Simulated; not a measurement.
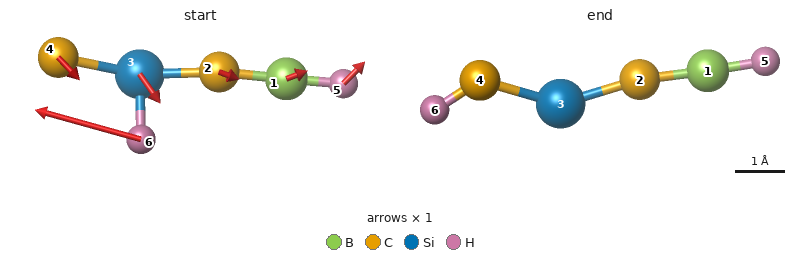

The structure of C2H2BSi (charge +1) before (left) and after (right) a relaxation, at one scale. The red arrows give the displacements, at their true length.

The picture is a ball-and-stick view, seen at a tilt.



These are results of RKS PBE-D4/def2-SVP, not measurements. (force threshold 0.03 eV/Å; at most 250 steps)

What changed between the two?

The energy falls by 3.503 eV in 18 accepted moves (19 points after the start). The largest force component goes from 2.4 to 0.014 eV/Å. The line search rejected the trial step at point 17 of the run, counted from 0. H6 moves most after the best rigid fit: 2.26 Å. By element the largest moves are H 2.26 Å, Si 0.75 Å, C 0.65 Å, B 0.47 Å. Near-neighbour distances that change, for instance: C4–H6 2.383 → 1.114 Å, Si3–H6 1.420 → 2.598 Å, C2–Si3 1.651 → 1.694 Å, B1–H5 1.171 → 1.193 Å. New bonds form, among them: C4–H6 (2.38 → 1.11 Å). Bonds break, among them: Si3–H6 (1.42 → 2.60 Å). Bond angles that change, for instance: C2–Si3–C4 151.5° → 143.9°, B1–C2–Si3 163.9° → 169.6°. Cost: 23 s on 2 threads of Arm Neoverse V1, with other jobs on the host.
